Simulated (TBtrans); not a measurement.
# What passes: CN in line between two Mo chains

The transmission of CN in line between two Mo chains, at zero bias (LDA in SIESTA and TBtrans, DZP basis). The grey steps count the channels that the perfect lead has open at each energy, the most that could pass. The atoms stand where they were built, without relaxation. Both spins are treated alike.

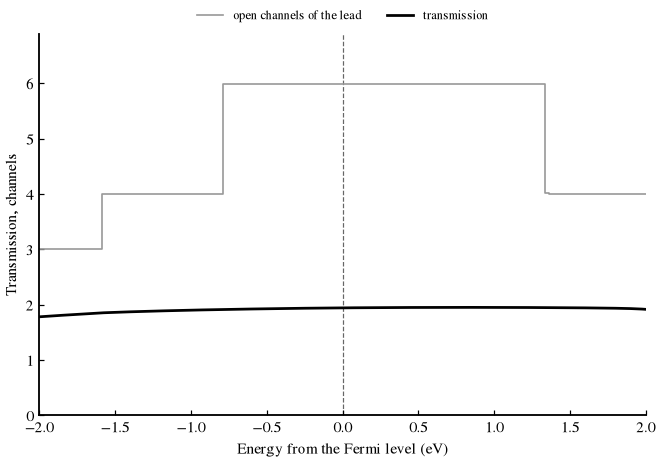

At the Fermi level the lead offers six channels for each spin, of which 1.94 get through. That makes a conductance of 1.94 G₀ (G₀ = 2e²/h). The leads are straight, evenly spaced chains, which a free chain of such atoms needn't be.

Unless a measurement is named, the values are calculated.

Measured cost: 5 s on 2 MPI ranks of Arm Neoverse V2, shared host (TBtrans, transmission, LDA, Mo12CN, 14 atoms, k-mesh 1×1×2, basis DZP, transverse mesh 1×1). The earlier runs whose files it reads are not counted.
